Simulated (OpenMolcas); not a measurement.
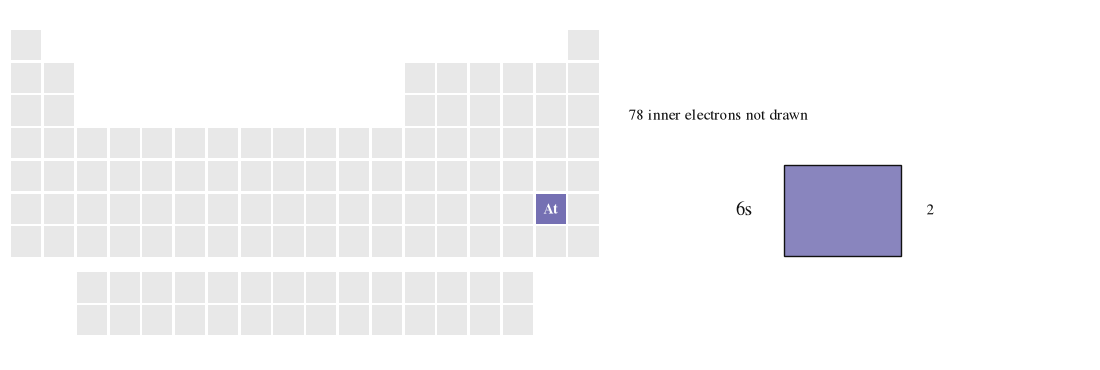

Fig. 1: Left, the place of astatine in the periodic table; right, the outer shells of the leading configuration of the lowest level: a box for each of the 2l + 1 orbitals, shaded by the share of the shell that is filled, with the electron count at the right.

Run report: At⁵⁺, multiconfigurational calculation

At⁵⁺. Computed at this level: state-averaged SS-RASPT2, IPEA shift 0.4, imaginary shift 0.05 hartree, active space 2 electrons in the shells 6s 6p 6d; RAS3 6d with at most 2 electrons, basis ANO-R1, X2C scalar Hamiltonian, spin-orbit coupling by RASSI with atomic mean-field integrals (OpenMolcas).

## Input
```
&GATEWAY
Coord
1

At 0.0 0.0 0.0
Basis=ANO-R1
Group=XYZ
NoMove
AngMom=0.0 0.0 0.0
AMFI
&SEWARD
&RASSCF
FileOrb=start.orb
Symmetry=1
Spin=3
nActEl=2 0 0
Inactive=20 19
Ras2=1 3
CIRoot=3 3 1
SDav=3
CIMx=300
Iter=120 100
PrWF=0.3
OrbListing=Nothing
MaxOrb=0
Atom
>>> COPY $Project.JobIph JOBPRE
&RASSCF
FileOrb=start.orb
Symmetry=1
Spin=3
nActEl=2 0 2
Inactive=20 19
Ras2=1 3
Ras3=5 0
CIRoot=3 3 1
SDav=18
CIMx=300
Iter=120 100
PrWF=0.3
OrbListing=Nothing
MaxOrb=0
Thrs=2.0e-7 1.0e-1 5.0e-4
Atom
>>> COPY $Project.JobIph JOB001
&RASSCF
FileOrb=start.orb
Symmetry=1
Spin=1
nActEl=2 0 2
Inactive=20 19
Ras2=1 3
Ras3=5 0
CIRoot=19 19 1
SDav=27
CIMx=300
Iter=120 100
PrWF=0.3
OrbListing=Nothing
MaxOrb=0
Thrs=2.0e-7 1.0e-1 5.0e-4
Atom
CIOnly
>>> COPY $Project.JobIph JOB002
&RASSCF
FileOrb=start.orb
Symmetry=2
Spin=3
nActEl=2 0 2
Inactive=20 19
Ras2=1 3
Ras3=5 0
CIRoot=3 3 1
SDav=18
CIMx=300
Iter=120 100
PrWF=0.3
OrbListing=Nothing
MaxOrb=0
Thrs=2.0e-7 1.0e-1 5.0e-4
Atom
>>> COPY $Project.JobIph JOB003
&RASSCF
FileOrb=start.orb
Symmetry=2
Spin=1
nActEl=2 0 2
Inactive=20 19
Ras2=1 3
Ras3=5 0
CIRoot=15 15 1
SDav=18
CIMx=300
Iter=120 100
PrWF=0.3
OrbListing=Nothing
MaxOrb=0
Thrs=2.0e-7 1.0e-1 5.0e-4
Atom
CIOnly
>>> COPY $Project.JobIph JOB004
&RASSI
NrOfJobIphs=4 3 7 3 3
1 2 3
1 2 3 4 5 6 7
1 2 3
1 2 3
IphNames
JOB001
JOB002
JOB003
JOB004
EJob
SpinOrbit
DIPRint=1.0
SOCoupling=1000.0
Subsets=2
MEES
Property=10
'ANGMOM' 1 'ANGMOM' 2 'ANGMOM' 3 'MLTPL  1' 1 'MLTPL  1' 2 'MLTPL  1' 3
'AMFI' 1 'AMFI' 2 'AMFI' 3 'MLTPL  2' 6
SOProperty=3
'ANGMOM' 1 'ANGMOM' 2 'ANGMOM' 3
>>> COPY JOB001 $Project.JobIph
&CASPT2
Multistate=3 1 2 3
NoMult
Frozen=20 19
IPEA=0.4
Imaginary=0.05
MaxIter=60
WThr=0.0 0.3 0.05
PrWF=0.5
NoMix
>>> COPY JOB002 $Project.JobIph
&CASPT2
Multistate=7 1 2 3 4 5 6 7
NoMult
Frozen=20 19
IPEA=0.4
Imaginary=0.05
MaxIter=60
WThr=0.0 0.3 0.05
PrWF=0.5
NoMix
>>> COPY JOB003 $Project.JobIph
&CASPT2
Multistate=3 1 2 3
NoMult
Frozen=20 19
IPEA=0.4
Imaginary=0.05
MaxIter=60
WThr=0.0 0.3 0.05
PrWF=0.5
NoMix
>>> COPY JOB004 $Project.JobIph
&CASPT2
Multistate=3 1 2 3
NoMult
Frozen=20 19
IPEA=0.4
Imaginary=0.05
MaxIter=60
WThr=0.0 0.3 0.05
PrWF=0.5
NoMix
```

The file start.orb holds starting orbitals from an earlier step. A driver script formed the levels outside the program, from RASSI's spin-orbit matrix and the CASPT2 energies (for multi-state variants, the effective Hamiltonian), averaged over the components of each term or state. The log and the time are those of the CASPT2 step.

Hardware: 1 CPU thread, shared host.

Command:
```bash
OMP_NUM_THREADS=1 MOLCAS_MEM=2252 MOLCAS_PROJECT=a pymolcas a.inp > a.log  # once for each step of the input, in one work folder
```

## Log (extracts)
```
--- CASPT2 ---
Orbital specifications:
      -----------------------

      Symmetry species                           1   2
                                                ag  au
      Frozen orbitals                           20  19
      Inactive orbitals                          0   0
      Active orbitals                            6   3
      Secondary orbitals                         1  10
      Deleted orbitals                           0   0
      Number of basis functions                 27  32
Type of calculation                        SS-CASPT2
      Fock operator                              state-specific
      IPEA shift                                 0.40
      Real shift                                 0.00
      Imaginary shift                            0.05
      The input orbitals will be transformed to quasi-canonical
Reference energy:      -22861.2377545824
      E2 (Non-variational):      -0.0002487485
      Shift correction:          -0.0000000906
      E2 (Variational):          -0.0002488391
      Total energy:          -22861.2380034215
      Residual norm:              0.0000000270
      Reference weight:           0.99991
      Contributions to the CASPT2 correlation energy
      Active & Virtual Only:         -0.0002487485
      One Inactive Excited:           0.0000000000
      Two Inactive Excited:           0.0000000000
Reference energy:      -22861.2377545824
      E2 (Non-variational):      -0.0002487484
      Shift correction:          -0.0000000906
      E2 (Variational):          -0.0002488390
      Total energy:          -22861.2380034214
      Residual norm:              0.0000000270
      Reference weight:           0.99991
      Contributions to the CASPT2 correlation energy
      Active & Virtual Only:         -0.0002487484
      One Inactive Excited:           0.0000000000
      Two Inactive Excited:           0.0000000000
::    CASPT2 Root  1     Total energy: -22861.23800342
::    CASPT2 Root  2     Total energy: -22861.23800342
::    CASPT2 Root  3     Total energy: -22861.23800342
--- CASPT2 ---
Orbital specifications:
      -----------------------

      Symmetry species                           1   2
                                                ag  au
      Frozen orbitals                           20  19
      Inactive orbitals                          0   0
      Active orbitals                            6   3
      Secondary orbitals                         1  10
      Deleted orbitals                           0   0
      Number of basis functions                 27  32
Type of calculation                        SS-CASPT2
      Fock operator                              state-specific
      IPEA shift                                 0.40
      Real shift                                 0.00
      Imaginary shift                            0.05
      The input orbitals will be transformed to quasi-canonical
Reference energy:      -22862.3525671073
      E2 (Non-variational):      -0.0258802638
      Shift correction:          -0.0000224088
      E2 (Variational):          -0.0259026726
      Total energy:          -22862.3784697799
      Residual norm:              0.0000002041
      Reference weight:           0.98504
      Contributions to the CASPT2 correlation energy
      Active & Virtual Only:         -0.0258802638
      One Inactive Excited:           0.0000000000
      Two Inactive Excited:           0.0000000000
Reference energy:      -22861.2472661872
      E2 (Non-variational):      -0.0037840055
      Shift correction:          -0.0000031934
      E2 (Variational):          -0.0037871989
      Total energy:          -22861.2510533861
      Residual norm:              0.0000004875
      Reference weight:           0.99782
      Contributions to the CASPT2 correlation energy
      Active & Virtual Only:         -0.0037840055
      One Inactive Excited:           0.0000000000
      Two Inactive Excited:           0.0000000000
::    CASPT2 Root  1     Total energy: -22862.37846978
::    CASPT2 Root  2     Total energy: -22861.25105339
::    CASPT2 Root  3     Total energy: -22861.25106207
::    CASPT2 Root  4     Total energy: -22861.25104910
::    CASPT2 Root  5     Total energy: -22861.25105109
::    CASPT2 Root  6     Total energy: -22861.25106123
::    CASPT2 Root  7     Total energy: -22861.09909488
--- CASPT2 ---
Orbital specifications:
      -----------------------

      Symmetry species                           1   2
                                                ag  au
      Frozen orbitals                           20  19
      Inactive orbitals                          0   0
      Active orbitals                            6   3
      Secondary orbitals                         1  10
      Deleted orbitals                           0   0
      Number of basis functions                 27  32
Type of calculation                        SS-CASPT2
      Fock operator                              state-specific
      IPEA shift                                 0.40
      Real shift                                 0.00
      Imaginary shift                            0.05
      The input orbitals will be transformed to quasi-canonical
Reference energy:      -22861.8774079528
      E2 (Non-variational):      -0.0001966359
      Shift correction:          -0.0000000651
      E2 (Variational):          -0.0001967010
      Total energy:          -22861.8776046537
      Residual norm:              0.0000000056
      Reference weight:           0.99993
      Contributions to the CASPT2 correlation energy
      Active & Virtual Only:         -0.0001966359
      One Inactive Excited:           0.0000000000
      Two Inactive Excited:           0.0000000000
Reference energy:      -22861.8774079528
      E2 (Non-variational):      -0.0001966358
      Shift correction:          -0.0000000651
      E2 (Variational):          -0.0001967008
      Total energy:          -22861.8776046536
      Residual norm:              0.0000000056
      Reference weight:           0.99993
      Contributions to the CASPT2 correlation energy
      Active & Virtual Only:         -0.0001966358
      One Inactive Excited:           0.0000000000
      Two Inactive Excited:           0.0000000000
::    CASPT2 Root  1     Total energy: -22861.87760465
::    CASPT2 Root  2     Total energy: -22861.87760465
::    CASPT2 Root  3     Total energy: -22861.87760465
--- CASPT2 ---
Orbital specifications:
      -----------------------

      Symmetry species                           1   2
                                                ag  au
      Frozen orbitals                           20  19
      Inactive orbitals                          0   0
      Active orbitals                            6   3
      Secondary orbitals                         1  10
      Deleted orbitals                           0   0
      Number of basis functions                 27  32
Type of calculation                        SS-CASPT2
      Fock operator                              state-specific
      IPEA shift                                 0.40
      Real shift                                 0.00
      Imaginary shift                            0.05
      The input orbitals will be transformed to quasi-canonical
Reference energy:      -22861.6980316860
      E2 (Non-variational):      -0.0037040294
      Shift correction:          -0.0000049640
      E2 (Variational):          -0.0037089934
      Total energy:          -22861.7017406794
      Residual norm:              0.0000000521
      Reference weight:           0.99746
      Contributions to the CASPT2 correlation energy
      Active & Virtual Only:         -0.0037040294
      One Inactive Excited:           0.0000000000
      Two Inactive Excited:           0.0000000000
Reference energy:      -22861.6980316860
      E2 (Non-variational):      -0.0037040196
      Shift correction:          -0.0000049639
      E2 (Variational):          -0.0037089835
      Total energy:          -22861.7017406695
      Residual norm:              0.0000000521
      Reference weight:           0.99746
      Contributions to the CASPT2 correlation energy
      Active & Virtual Only:         -0.0037040196
      One Inactive Excited:           0.0000000000
      Two Inactive Excited:           0.0000000000
::    CASPT2 Root  1     Total energy: -22861.70174068
::    CASPT2 Root  2     Total energy: -22861.70174067
::    CASPT2 Root  3     Total energy: -22861.70174067
```

## Spin-orbit levels, grouped by J and assigned

```csv
Configuration,Level,E (cm⁻¹),LS purity (%),Landé g
6s²,¹S₀,0,100,–
6s 6p,³P°₀,"83,710",100,–
6s 6p,³P°₁,"90,890",91,1.454
6s 6p,³P°₂,"123,200",100,1.501
6s 6p,¹P°₁,"154,600",91,1.047
6p²,³P₀,"207,500",81,–
```

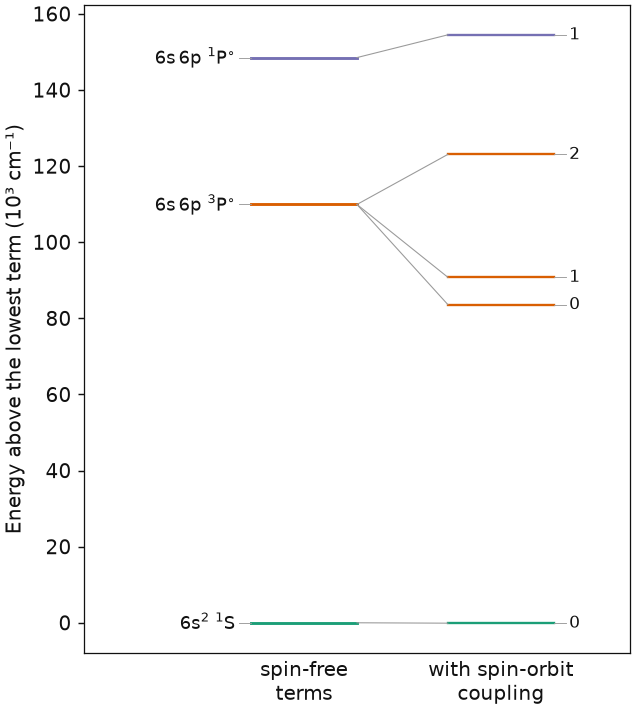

Fig. 2: Terms of At⁵⁺ without and with spin-orbit coupling; numbers at the right are J. 6s² ¹S (at 0) gives the one level J = 0; 6s 6p ³P° (at 110,000 cm⁻¹) splits over 39,500 cm⁻¹ into J = 0, 1, 2 from the bottom up (normal); 6s 6p ¹P° (at 149,000 cm⁻¹) gives the one level J = 1. The ground level lies 104 cm⁻¹ below the lowest term.

## Results in brief

- outcome: converged
- lowest level: 6s² ¹S₀
- first excited level: 6s 6p ³P°₀, 83,708 cm⁻¹
- energy of the lowest spin-free term: −22862.37847 hartree
- energy of the lowest spin-orbit level: −22862.37894 hartree
- CASPT2 correlation energy: −0.0259 hartree
- largest spread among components of a term: 2.8 cm⁻¹
- lowest reference weight: 0.985
- wall time: 2.4 s

## Remarks

To bear in mind: extra active shells serve correlation only, their own levels not computed; small basis contracted for the neutral atom, rough for a high charge; spin-orbit splittings of 6p ions too small.
